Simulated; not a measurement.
# Scatterers in a linear Na chain, part 2 of 5

Which defect blocks the current most, and in which spin?

DFT LDA, plane waves, PAW; relaxation of a chain's period (the session's first sound run).

So far. Step 2 (Relaxation of atoms and period): The cell's length comes to 3.260 Å with no moment.

## (3) The perfect wire

This step: DFT LDA, plane waves, PAW; channels and complex bands of a perfect chain.

At the relaxed period the Bloch states of the perfect chain are found at each energy: those that move forward count the open channels, and those that decay describe how a disturbance dies away inside the wire itself. An energy step of 0.035 eV is under the 0.039 eV that the program asks for its thermal average at 300 K.

Contents of input.yaml:

```yaml
crystal:
  lattice:
    - [7.5, 0.0, 0.0]
    - [0.0, 7.5, 0.0]
    - [0.0, 0.0, 3.2597363986]
  atoms:
    - { symbol: Na, position: [0.5, 0.5, 0.0] }
kpoints:
  mp_grid: { grid: [1, 1, 25] }
scf:
  occupations: { method: fermi_dirac, width: 0.05 }
hamiltonian:
  xc: lda
output:
  transmission:
    e_range: [-2, 2]
    de: 0.035
    kmesh: [1, 1]
    reduced_basis: true
    leads: [[0, 0]]
```

Run with:

```console
> dft run input.yaml --threads 4 --pin off --max-ram 8192MiB --backend cpu --events-out ev --progress --plain --runs-dir out
```

Numbers of over 12 decimals in the logs are rounded to 6 here.

Output:

```text
[...]
Crystal: 1 atoms, lattice volume = 183.360 Å³
Basis set: ecut = 420 eV, 3587 PW (Γ)
Bands: 9, of which v1, the nominal top of the filled ones, is band 5 counted from 1 (4 counted from 0)
Symmetry: 16 space group operations
[...]
k-points: 13 of 25
[...]
SCF iter   1: F=—  HF=-1466.058561 eV  |F-HF|=—  |Δ(HF+E_count)|=         —  Δρ=2.65e-3  dr2=1.62e-2  ethr=1.77e-3  ⟨swp⟩=4.9  Hψ=727  notcnv=0
[...]
SCF iter   6: F=-1466.059287 eV  HF=-1466.059287 eV  |F-HF|=2.61e-11  |Δ(HF+E_count)|=   1.71e-9  Δρ=1.49e-7  dr2=5.74e-11  ethr=1.03e-10  ⟨swp⟩=2.2  Hψ=377  notcnv=0
SCF 1 converged in 6 iterations: F = -1466.059287 eV  dr2 = 5.74e-11
[...]
transmission: 5 of 30 steps passed
transmission: 10 of 30 steps passed
[...]
transmission: 30 of 30 steps passed
SCF converged after 6 iterations
Free energy (F): -1466.059287 eV
[...]
Internal energy: -1466.054239 eV  (E = F + TS)
E sigma→0 (E₀):  -1466.056763 eV
Entropy (-TS):   -0.005049 eV (-5.049 meV/atom)
Fermi energy:    -2.340176 eV
[...]
--- Band table (eV; the first three rows and the last of 13) ---
[...]
--- Transmission ---
  basis      : 497 plane waves across, 5 finite elements along
  points     : 1, standing for a mesh of 1 x 1
  filling    : by the input's occupations and mesh, since the crystals that have channels conduct as metals do. If one of these is a semiconductor, that mesh has misplaced its level
  energies   : 115 from -2.000000 to 1.990000 eV about the Fermi level, 0.035000 eV apart; the leads are filled to 0.000000 eV, and channels, transmission and decay are at -0.005000 eV
  crystal 0  : Na1, at the sites [0, 0], period 3.2597 Å: whole cells are its period
    offset         : up to 0.0000 Å between an atom of the period and one for which it stands
    filled         : 16.9 meV under the level at which it is neutral
    channels       : 1.000000e0 a spin
    conductance    : 1.3774e14 S/m² at 300 K; may be off by some 0.0 % by where its bands' edges are placed, 0.0 % from the distance to neutral
```

Elapsed: 6.9 s, on 4 threads of Intel Xeon Platinum 8259CL at 2.50GHz (Skylake/Cascade Lake), shared host; peak memory 0.41 GiB; 22 s of CPU time.

This step gave:

```yaml
energy_at_zero_smearing: -1466.0568 eV
channels_at_the_energy_nearest_the_fermi_level_one_spin: 1
conductance_of_the_lead_as_this_run_defines_it: 1.0000 G₀
band_gap: 0 eV
```

The open channels of the lead, one spin by energy, zero at the Fermi level:

| energy (eV) | open channels of the lead, one spin |
| --- | --- |
| -0.985 | 0 |
| -0.810 | 1 |
| -0.600 | 1 |
| -0.390 | 1 |
| -0.215 | 1 |
| -0.005 | 1 |
| 0.205 | 1 |
| 0.415 | 1 |
| 0.590 | 1 |
| 0.800 | 1 |
| 1.010 | 1 |
| 1.185 | 1 |
| 1.395 | 1 |
| 1.605 | 1 |
| 1.815 | 1 |

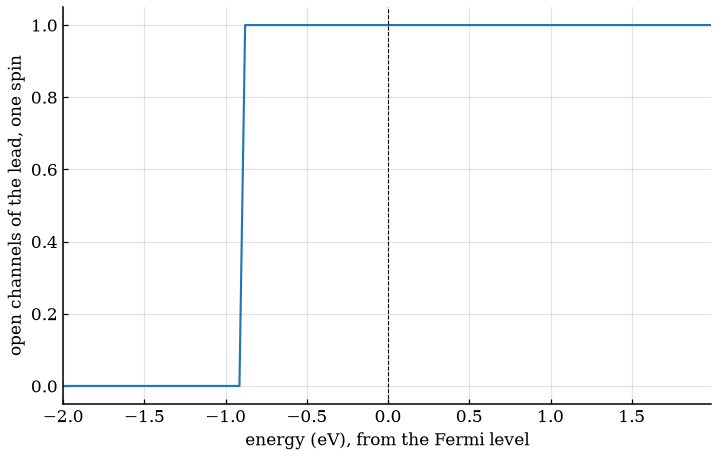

Open channels of the lead, one spin against energy.

The slowest values at each energy, most degenerate partners merged, listed up to 1.5 1/Å. The Im kz of the slowest decaying states by energy, zero at the Fermi level:

| energy (eV) | decay 1 (Å⁻¹) | decay 2 (Å⁻¹) | decay 3 (Å⁻¹) | decay 4 (Å⁻¹) |
| --- | --- | --- | --- | --- |
| -2.000 | 0.531 | 1.08 | 1.10 | 1.19 |
| -1.510 | 0.399 | 1.02 | 1.04 | 1.13 |
| -0.985 | 0.162 | 0.942 | 0.981 | 1.07 |
| -0.495 | 0.867 | 0.917 | 1.01 | 1.24 |
| -0.005 | 0.785 | 0.848 | 0.940 | 1.19 |
| 0.485 | 0.694 | 0.773 | 0.869 | 1.13 |
| 1.010 | 0.580 | 0.681 | 0.786 | 1.07 |
| 1.500 | 0.449 | 0.583 | 0.699 | 1.01 |

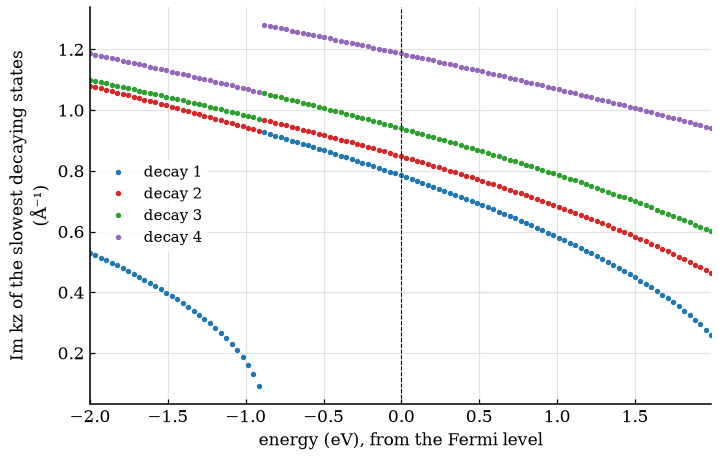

Im kz of the slowest decaying states, plotted against energy.

By hand: the program gives 1.3774 × 10^14 S/m² over the cell's cross-section of 56.25 Å² = 5.625 × 10^-19 m², so one cell conducts 7.748 × 10^-5 S. Divided by G0 = 2e²/h = 7.748 × 10^-5 S this is 1.000 G0, a resistance of 12.9 kΩ.

At the computed energy nearest the Fermi level there are 1 channel a spin, and the thermal average gives 1.000 G₀.

## (4) Relaxation of the scattering region, 14 atoms, spin none

This step: DFT LDA, plane waves, PAW; relaxation of a junction in a chain, ends held.

System of this step: linear Na chain, HH set into the chain. The cell holds 14 atoms: 12 Na and 2 H. Its edges and angles: a = 7.500 Å, b = 7.500 Å, c = 40.622 Å, α = 90.0°, β = 90.0°, γ = 90.0°. Regions: held atoms, 7 atoms (7 Na); free atoms, 7 atoms (5 Na and 2 H). Vacuum lies along a and b. The structure's axis is c.

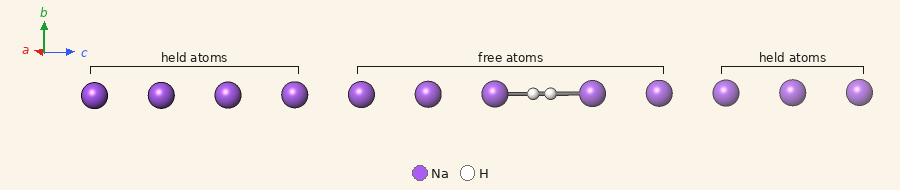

The cell of this step (sodium purple, hydrogen white).

7 atoms at the defect are free to relax, while 7 stay where the perfect chain has them, so that the ends still repeat as a lead.

Contents of input.yaml:

```yaml
crystal:
  lattice:
    - [7.5, 0.0, 0.0]
    - [0.0, 7.5, 0.0]
    - [0.0, 0.0, 40.6222367835]
  atoms:
    - { symbol: Na, position: [0.5, 0.5, 0.0] }
    - { symbol: Na, position: [0.5, 0.5, 0.080245123] }
    - { symbol: Na, position: [0.5, 0.5, 0.160490247] }
    - { symbol: Na, position: [0.5, 0.5, 0.24073537] }
    - { symbol: Na, position: [0.5, 0.5, 0.320980493] }
    - { symbol: Na, position: [0.5, 0.5, 0.401225616] }
    - { symbol: Na, position: [0.5, 0.5, 0.48147074] }
    - { symbol: Na, position: [0.5, 0.5, 0.598774384] }
    - { symbol: Na, position: [0.5, 0.5, 0.679019507] }
    - { symbol: Na, position: [0.5, 0.5, 0.75926463] }
    - { symbol: Na, position: [0.5, 0.5, 0.839509753] }
    - { symbol: Na, position: [0.5, 0.5, 0.919754877] }
    - { symbol: H, position: [0.5, 0.5, 0.527541566] }
    - { symbol: H, position: [0.5, 0.5, 0.548466066] }
kpoints:
  mp_grid: { grid: [1, 1, 2] }
scf:
  occupations: { method: fermi_dirac, width: 0.05 }
hamiltonian:
  xc: lda
relax:
  constraints: [{ sites: [0, 1, 2, 3, 9, 10, 11] }]
  f_tol: 0.03
  max_steps: 40
```

Output:

```text
[...]
Crystal: 14 atoms, lattice volume = 2285.001 Å³
Basis set: ecut = 420 eV, 44703 PW (Γ)
Bands: 69, of which v1, the nominal top of the filled ones, is band 55 counted from 1 (54 counted from 0)
Symmetry: 8 space group operations
[...]
k-points: 2
[...]
SCF iter   1: F=—  HF=-17623.337808 eV  |F-HF|=—  |Δ(HF+E_count)|=         —  Δρ=3.38e-3  dr2=4.35e0  ethr=1.77e-3  ⟨swp⟩=14.0  Hψ=712  notcnv=0  defer=1
[...]
SCF iter   6: F=-17623.051743 eV  HF=-17623.051750 eV  |F-HF|=7.03e-6  |Δ(HF+E_count)|=   1.45e-5  Δρ=2.03e-5  dr2=1.49e-5  ethr=2.05e-8  ⟨swp⟩=4.5  Hψ=489  notcnv=0
SCF 1 converged in 6 iterations: F = -17623.051743 eV  dr2 = 1.49e-5
[...]
relax step   1: F+E_penalty+E_count = -17623.05174337 eV  Δ(F+E_penalty+E_count) = +0.000e0 eV  max|allowed force component| = 1.540e0 eV/Å  Δτ_max = 0.0000 Å  (6 SCF iters, dr2 threshold 2.25e-5 eV, accepted)
[...]
SCF iter   3: F=-17623.239222 eV  HF=-17623.239263 eV  |F-HF|=4.14e-5  |Δ(HF+E_count)|=   7.95e-5  Δρ=4.66e-5  dr2=9.92e-5  ethr=9.09e-8  ⟨swp⟩=4.0  Hψ=595  notcnv=0
SCF 2 converged in 3 iterations: F = -17623.239222 eV  dr2 = 9.92e-5
relax step   2: F+E_penalty+E_count = -17623.23922177 eV  Δ(F+E_penalty+E_count) = -1.875e-1 eV  max|allowed force component| = 5.396e-1 eV/Å  Δτ_max = 0.1580 Å  (3 SCF iters, dr2 threshold 1.00e-4 eV, accepted)
SCF iter   1: F=—  HF=-17623.306511 eV  |F-HF|=—  |Δ(HF+E_count)|=         —  Δρ=5.12e-4  dr2=1.34e-2  ethr=2.03e-4  ⟨swp⟩=7.5  Hψ=419  notcnv=0  defer=4
[...]
SCF iter   5: F=-17623.305321 eV  HF=-17623.305322 eV  |F-HF|=1.14e-6  |Δ(HF+E_count)|=   9.68e-6  Δρ=3.95e-6  dr2=1.79e-6  ethr=1.65e-8  ⟨swp⟩=4.5  Hψ=383  notcnv=0
SCF 3 converged in 5 iterations: F = -17623.305321 eV  dr2 = 1.79e-6
[...]
relax step   3: F+E_penalty+E_count = -17623.30532114 eV  Δ(F+E_penalty+E_count) = -6.610e-2 eV  max|allowed force component| = 4.695e-1 eV/Å  Δτ_max = 0.1351 Å  (5 SCF iters, dr2 threshold 1.82e-5 eV, accepted)
[...]
relax step   4: F+E_penalty+E_count = -17623.33338597 eV  Δ(F+E_penalty+E_count) = -2.806e-2 eV  max|allowed force component| = 7.648e-2 eV/Å  Δτ_max = 0.1246 Å  (4 SCF iters, dr2 threshold 2.71e-5 eV, accepted)
SCF iter   1: F=—  HF=-17623.340155 eV  |F-HF|=—  |Δ(HF+E_count)|=         —  Δρ=4.50e-4  dr2=6.34e-3  ethr=5.38e-5  ⟨swp⟩=6.0  Hψ=377  notcnv=0  defer=4
[...]
SCF iter   6: F=-17623.338793 eV  HF=-17623.338793 eV  |F-HF|=1.19e-8  |Δ(HF+E_count)|=   6.87e-9  Δρ=9.03e-7  dr2=1.49e-8  ethr=9.09e-11  ⟨swp⟩=5.0  Hψ=392  notcnv=0
SCF 5 converged in 6 iterations: F = -17623.338793 eV  dr2 = 1.49e-8
relax step   5: F+E_penalty+E_count = -17623.33879296 eV  Δ(F+E_penalty+E_count) = -5.407e-3 eV  max|allowed force component| = 1.966e-2 eV/Å  Δτ_max = 0.0599 Å  (6 SCF iters, accepted)
NSCF: frozen V_eff on 2 k-points
the band table was solved once a step of the walk had ended and its energy, with any forces and stress, was formed, with the checks that follow a solve (868 applications of the Hamiltonian). They found nothing against the state; the energy, forces and stress were not computed again (output.eigenvalues in the input reference)
SCF converged after 6 iterations
Free energy (F): -17623.338793 eV
[...]
Internal energy: -17623.285797 eV  (E = F + TS)
E sigma→0 (E₀):  -17623.312295 eV
Entropy (-TS):   -0.052996 eV (-3.785 meV/atom)
Fermi energy:    -2.274824 eV
[...]
--- Forces (eV/Å), atoms counted from 1 ---
  atom   1  Na     0.00000000     0.00000000    -0.04091279
  atom   2  Na     0.00000000     0.00000000     0.04315050
  atom   3  Na    -0.00000000     0.00000000    -0.05235941
  atom   4  Na    -0.00000000     0.00000000    -0.06120996
  atom   5  Na    -0.00000000     0.00000000    -0.00393258
  atom   6  Na     0.00000000     0.00000000    -0.00066456
  atom   7  Na    -0.00000000     0.00000000    -0.01646574
  atom   8  Na     0.00000000     0.00000000     0.00483159
  atom   9  Na    -0.00000000     0.00000000     0.00408204
  atom  10  Na     0.00000000     0.00000000     0.12857288
  atom  11  Na     0.00000000     0.00000000    -0.05824476
  atom  12  Na     0.00000000     0.00000000     0.04511466
  atom  13  H      0.00000000     0.00000000     0.01965562
  atom  14  H      0.00000000     0.00000000    -0.01163280
  max |Σ_I F_I| component: 1.53e-5 eV/Å
--- Band table (eV) ---
  k-point 0: bands = [... 51 lower, -3.0085, -2.8889, -2.6290, -2.4567, -2.0770, -1.8516, -1.3363, -1.0994, ... 10 higher]
  k-point 1: bands = [... 51 lower, -3.0395, -2.8402, -2.6976, -2.3641, -2.1886, -1.7225, -1.4905, -0.9206, ... 10 higher]
--- Relaxed structure (5 steps of the walk, 5 accepted, 0 SCFs on fresh bases) ---
  F+E_penalty+E_count = -17623.33879296 eV   max|allowed force component| = 1.966e-2 eV/Å
  atoms:
    - { symbol: Na, position: [0.5, 0.5, 0.0] }
    - { symbol: Na, position: [0.5, 0.5, 0.080245123] }
    - { symbol: Na, position: [0.5, 0.5, 0.160490247] }
    - { symbol: Na, position: [0.5, 0.5, 0.24073537] }
    - { symbol: Na, position: [0.5, 0.5, 0.316583] }
    - { symbol: Na, position: [0.5, 0.5, 0.395257] }
    - { symbol: Na, position: [0.5, 0.5, 0.469712] }
    - { symbol: Na, position: [0.5, 0.5, 0.606275] }
    - { symbol: Na, position: [0.5, 0.5, 0.680720] }
    - { symbol: Na, position: [0.5, 0.5, 0.75926463] }
    - { symbol: Na, position: [0.5, 0.5, 0.839510] }
    - { symbol: Na, position: [0.5, 0.5, 0.919754877] }
    - { symbol: H, position: [0.5, 0.5, 0.528081] }
    - { symbol: H, position: [0.5, 0.5, 0.547498] }
```

Elapsed: 22 s, on 4 threads; peak memory 1.7 GiB; 75 s of CPU time.

Step by step:

| step | energy less that of the first step (eV) | largest force component (eV/Å) |
| --- | --- | --- |
| 1 | 0.0000 | 1.5397 |
| 2 | -0.1875 | 0.5396 |
| 3 | -0.2536 | 0.4695 |
| 4 | -0.2816 | 0.0765 |
| 5 | -0.2870 | 0.0197 |

Forces are held to the 8 operations that the run works with; a distortion that breaks them can't arise in this run.

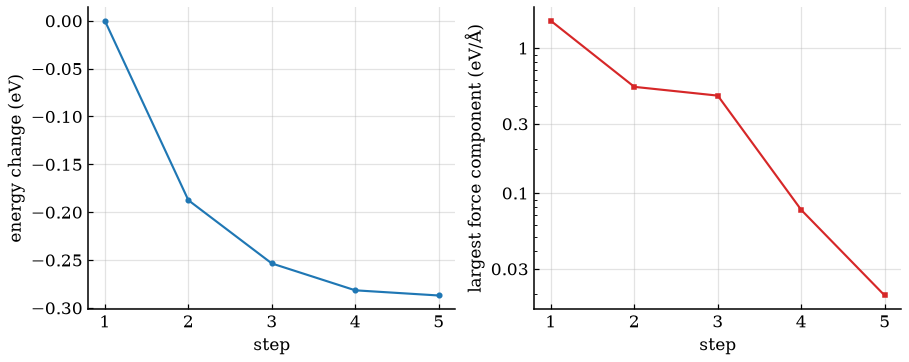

Energy and largest force along the relaxation.

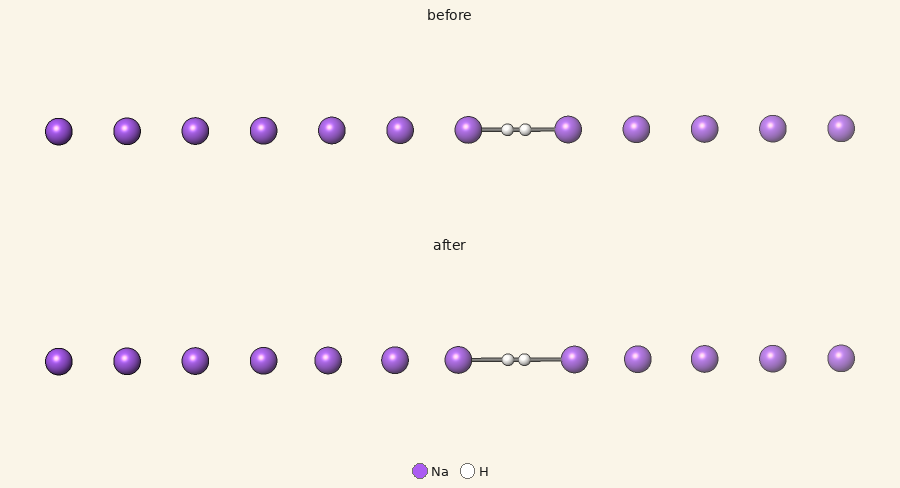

The structure before and after the relaxation, drawn at the same scale.

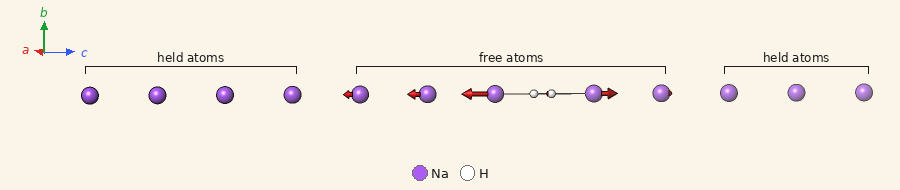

Displacements in the relaxation, exaggerated; the longest in the cell stands for 0.48 Å.

The atoms that moved most (Å):

| atom | dx | dy | dz | length |
| --- | --- | --- | --- | --- |
| Na7 | 0.000 | 0.000 | -0.478 | 0.478 |
| Na8 | 0.000 | 0.000 | 0.305 | 0.305 |
| Na6 | 0.000 | 0.000 | -0.242 | 0.242 |
| Na5 | 0.000 | 0.000 | -0.179 | 0.179 |
| Na9 | 0.000 | 0.000 | 0.069 | 0.069 |
| H14 | 0.000 | 0.000 | -0.039 | 0.039 |
| H13 | 0.000 | 0.000 | 0.022 | 0.022 |

This step gave:

```
energy at zero smearing : -17623.3123 eV
```

The largest force component on a free atom ends at 0.020 eV/Å, under the limit of 0.03. The first H ends nearest to H at 0.79 Å. 1 atom of the wire itself, hydrogen apart, moved by over 0.45 Å, up to 0.48 Å.

(Part 2 of 5 ends here.)

[Logs are printed without paths, hosts, clocks, repeated set-up lines and the standing remarks that a program may print on its own settings, such as how far it seeks lower states.]

[Hosts, paths, dates, database ids (printed as entryN), source tags and the programs' standing remarks are cut or masked in the printed files.]
